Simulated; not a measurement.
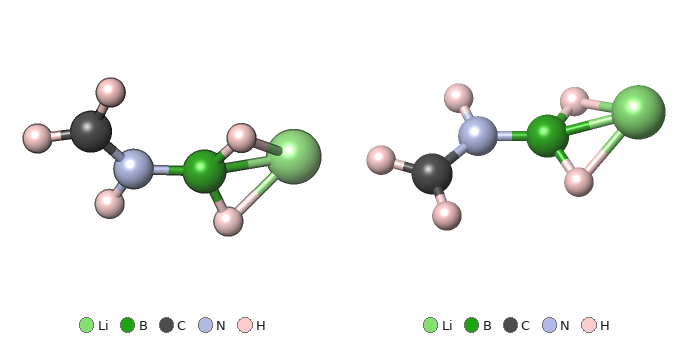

Two views of one molecule.

The geometry was computed by an optimisation with PBE0-D4/def2-TZVP. No frequency run is at hand to confirm it as a minimum.

Give the formula.

CH5BLiN, 9 atoms: 1 carbon, 5 hydrogen, 1 boron, 1 lithium and 1 nitrogen.

Count the bonded pairs by element.

2 Li–H, 2 C–H, 2 B–H, 1 B–Li, 1 C–N, 1 N–H, 1 B–N. Sticks follow a distance rule.

How many sets of symmetry-equivalent atoms are there?

9: 1 Li, 1 B, 1 C, 1 N, 1 H, 1 H, 1 H, 1 H, 1 H.

What is the point group of this geometry?

C1.

The parts below concern this one geometry. Atoms keep their numbers from picture to picture.

Shape

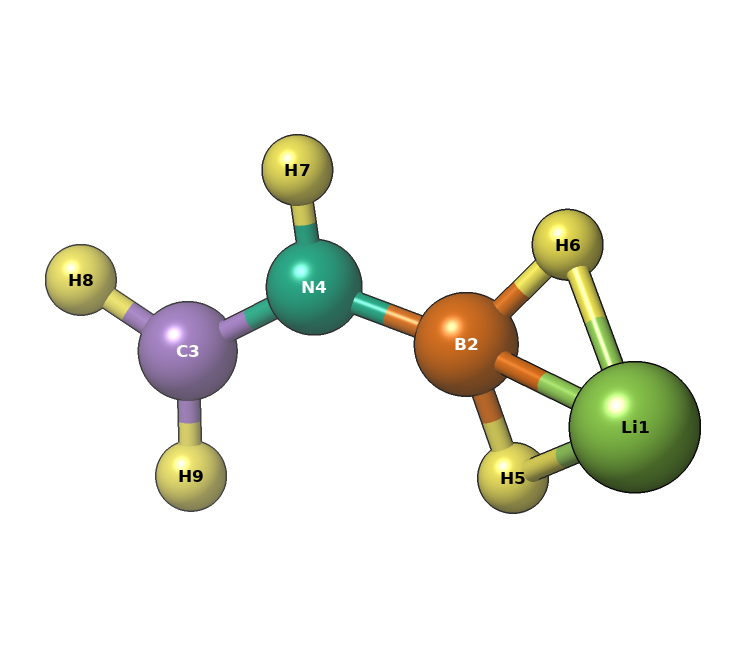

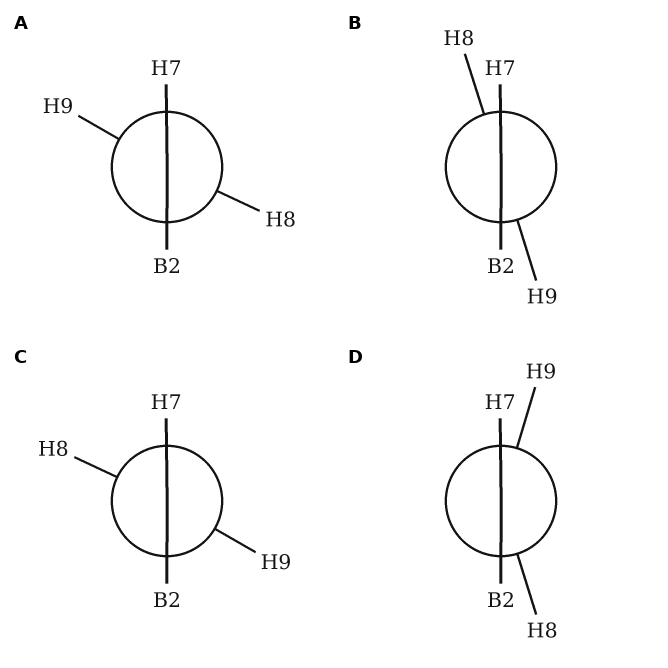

Atoms fade into the background with distance from the viewer. Bonds that would overlap in a projection are set slightly apart. No frequency run is at hand to confirm it as a minimum.

Which Newman projection shows the view along N4–C3, with N4 in front?

B. The torsion angle B2–N4–C3–H8 is 175°, antiperiplanar (anti).

Charges

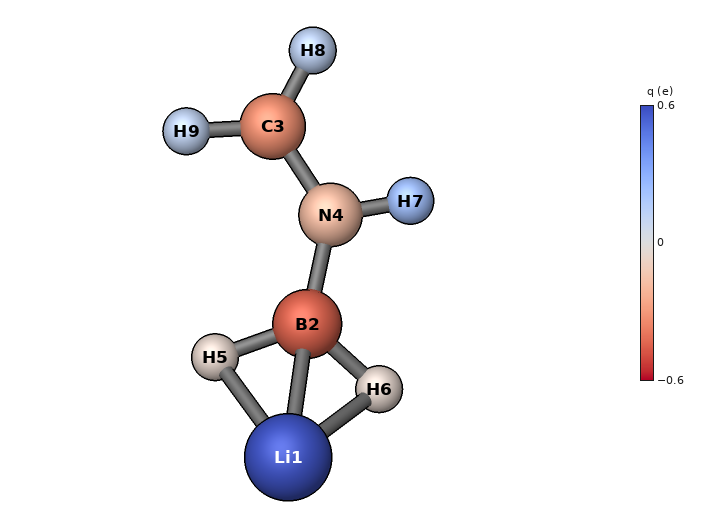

Atoms are coloured by their Mulliken charges. No frequency run is at hand to confirm it as a minimum. Method: RKS PBE0-D4/def2-TZVP.

Which atom carries the highest charge (most positive or least negative)?

Li1 (0.57 e).

And the lowest?

B2 (−0.43 e).

Give the Mulliken charges atom by atom.

```json
{"atom": "Li1", "value (e)": "0.57"}
{"atom": "B2", "value (e)": "−0.43"}
{"atom": "C3", "value (e)": "−0.32"}
{"atom": "N4", "value (e)": "−0.17"}
{"atom": "H5", "value (e)": "−0.05"}
{"atom": "H6", "value (e)": "−0.05"}
{"atom": "H7", "value (e)": "0.22"}
{"atom": "H8", "value (e)": "0.12"}
{"atom": "H9", "value (e)": "0.11"}
```

Dipole moment

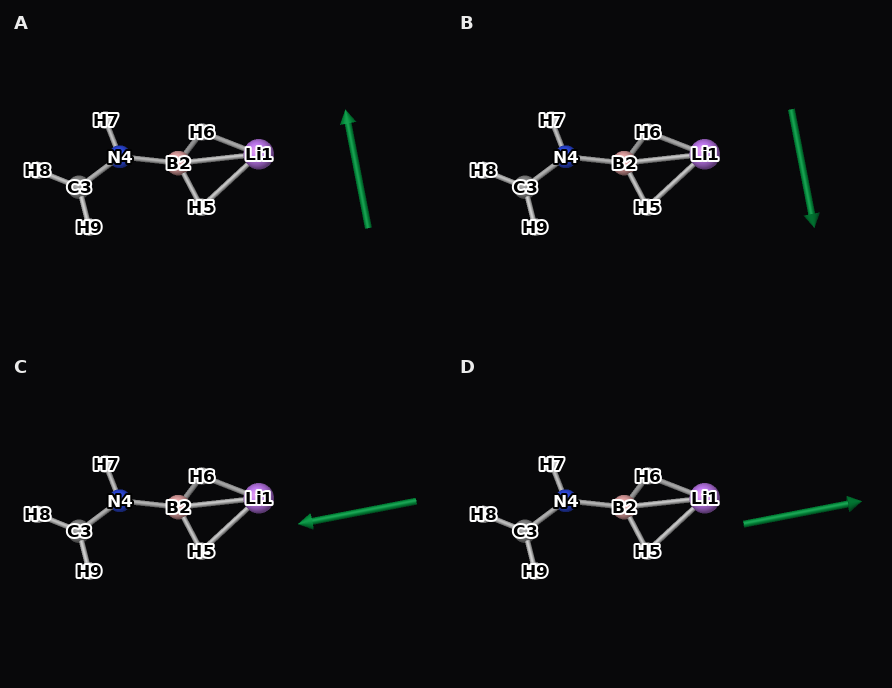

The same molecule four times, each with an arrow. No frequency run is at hand to confirm it as a minimum. Method: RKS PBE0-D4/def2-TZVP.

Which arrow points along the dipole moment, from the negative to the positive end?

D. The dipole moment is 4.80 D; it points from the side of H8 to the side of Li1 (the outermost atoms at the two ends).

Electronic properties

No frequency run is at hand to confirm it as a minimum. Method: RKS PBE0-D4/def2-TZVPP.

What is the HOMO–LUMO gap?

1.99 eV.

Give the HOMO energy (Kohn–Sham orbital) at this level.

−3.25 eV.

Give the dispersion correction at this level.

−10.5 kJ/mol.

Mulliken values depend strongly on the basis set and can even reverse the polarity of a bond.

Wall-clock times with 9 atoms in the input: PBE0-D4/def2-TZVPP, 2.6 s; PBE0-D4/def2-TZVP, 29 s. They ran on 2 threads of Arm Neoverse V1. Launch command: `dft run in.yaml --threads 2 --pin off --events-out ev --progress --plain --max-ram 4352MiB`. Each time covers all that its run computed. The hosts were shared, so the times are rough. The program was a development build.
